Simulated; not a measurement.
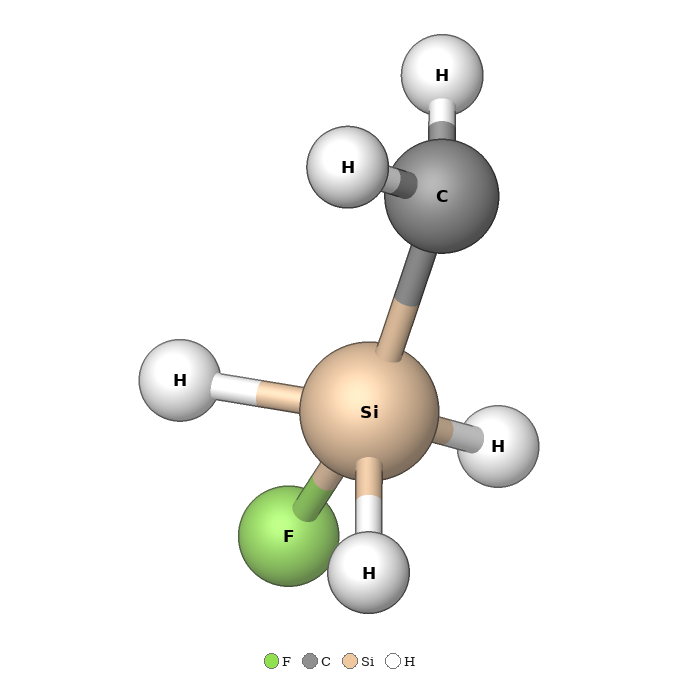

Starting geometry of the run.

Input:

```yaml
crystal:
  periodic: [false, false, false]
  atoms:
    - {symbol: F, position_ang: [0.832080, -0.806384, 2.312077]}
    - {symbol: C, position_ang: [-0.514569, 0.429196, -0.704822]}
    - {symbol: Si, position_ang: [0.486848, -0.356854, 0.698745]}
    - {symbol: H, position_ang: [-1.488596, 0.780240, -0.347782]}
    - {symbol: H, position_ang: [0.011772, 1.288629, -1.133511]}
    - {symbol: H, position_ang: [0.688532, 0.676535, 1.749983]}
    - {symbol: H, position_ang: [1.804326, -0.812747, 0.188931]}
    - {symbol: H, position_ang: [-0.255423, -1.509104, 1.268708]}
basis:
  gaussian: {orbitals: def2-SVP}
hamiltonian: {xc: pbe, dispersion: d4}
relax: {f_tol: 0.03, max_steps: 250}
```

It was started with:

```sh
dft run in.yaml --threads 2 --pin off --events-out ev --progress --plain --max-ram 4352MiB
```

Output (its end):

```
mean field -11700.76654618 eV, -429.9952395078 hartree, gradient 1.6e-5 eV, S^2 0.000000; 1 other end points of the search recorded, 0 dependent functions left out
the calculation of the forces begins
reference -11700.76657682 eV, -429.9952406338 hartree; 17, 17 occupied and 54, 54 virtual orbitals, 792 factors
Total energy: -11700.87576181 eV, -429.9992531082 hartree
Atom 0 at     0.615883    -0.703194     2.441538 Å, force    -0.000441    -0.000299     0.002391 eV/Å
Atom 1 at    -0.224058     0.776970     0.126077 Å, force    -0.004505     0.007264    -0.009304 eV/Å
Atom 2 at     0.572765    -0.777434     0.799588 Å, force     0.002839    -0.005512    -0.003767 eV/Å
Atom 3 at    -1.266968     0.882722     0.486951 Å, force     0.000786    -0.001889     0.002179 eV/Å
Atom 4 at    -0.246915     0.742370    -0.983419 Å, force    -0.000514    -0.000824     0.005083 eV/Å
Atom 5 at     0.342351     1.680747     0.428645 Å, force     0.002022    -0.001716     0.000119 eV/Å
Atom 6 at     1.988959    -0.913228     0.312801 Å, force    -0.000121     0.000980     0.002542 eV/Å
Atom 7 at    -0.217047    -1.999441     0.420147 Å, force    -0.000065     0.001997     0.000758 eV/Å
Dipole moment:    -0.085690     0.142508    -0.320376 e Å
```

Run time: the run behind this (8 atoms in its input) took 19 s (wall time) on 2 threads of Arm Neoverse V1. The host was shared, so the time is rough. The program was a development build.
